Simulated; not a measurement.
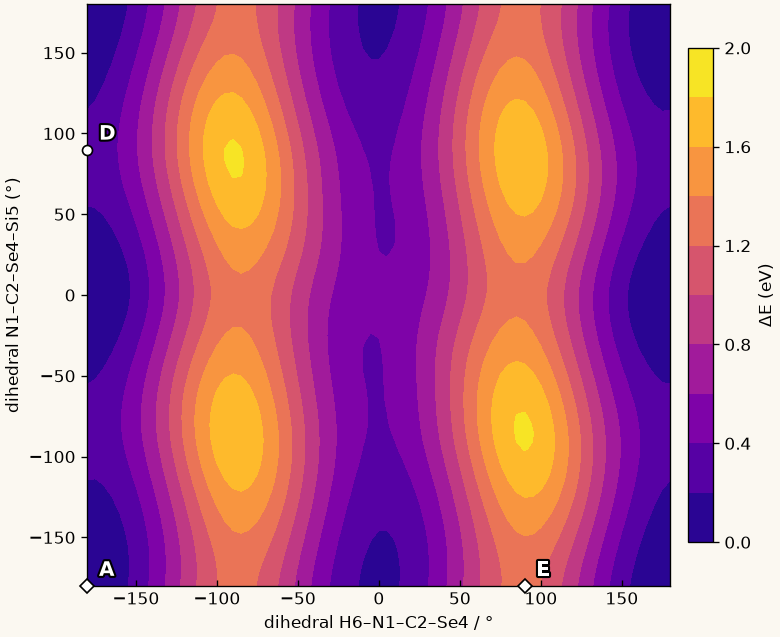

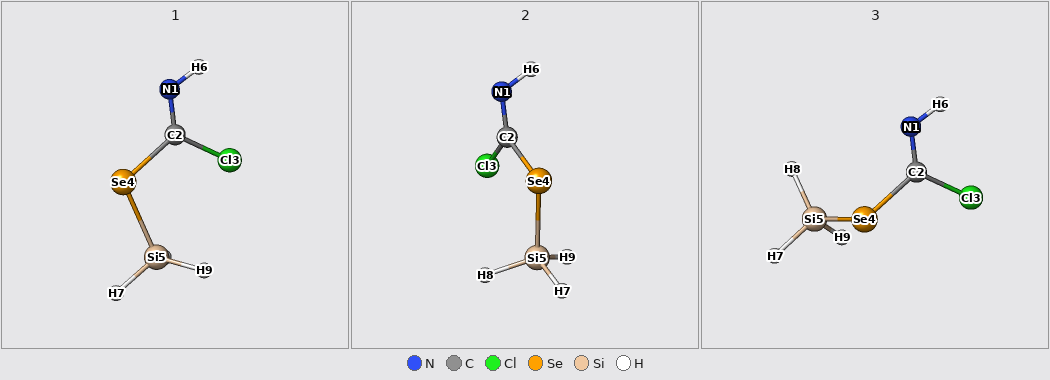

CH4ClNSeSi, SMILES N=C(Cl)[Se][SiH3]. Coordinates scanned: (1) dihedral H6–N1–C2–Se4; (2) dihedral N1–C2–Se4–Si5. Nothing is relaxed (all other coordinates rigid). Grid: 12 × 12 points. Energies are in eV, from the lowest grid point. The dihedral twists a double bond; near 90° a spin-restricted reference is unreliable. All numbers below come from RKS B3LYP-D4/def2-SVP.

Drawn: filled contours, lettered points. Between grid points the surface is interpolated. The numbered pictures are the structures at these points, in random order.

**Which structure belongs to which point?**

A is structure 1: dihedral H6–N1–C2–Se4 = −180°, dihedral N1–C2–Se4–Si5 = −180°, 0.027 eV; D is structure 3: dihedral H6–N1–C2–Se4 = −180°, dihedral N1–C2–Se4–Si5 = 90°, 0.26 eV; E is structure 2: dihedral H6–N1–C2–Se4 = 90°, dihedral N1–C2–Se4–Si5 = −180°, 1.27 eV.

The run behind this (9 atoms in its input) took 33 min (wall time) on one thread of Arm Neoverse N1. Command: `dft run input.yaml --threads 1 --pin off --max-ram 2560MiB --backend cpu --events-out ev --progress --plain --runs-dir out`. The host was shared with other jobs. The program was a development build.
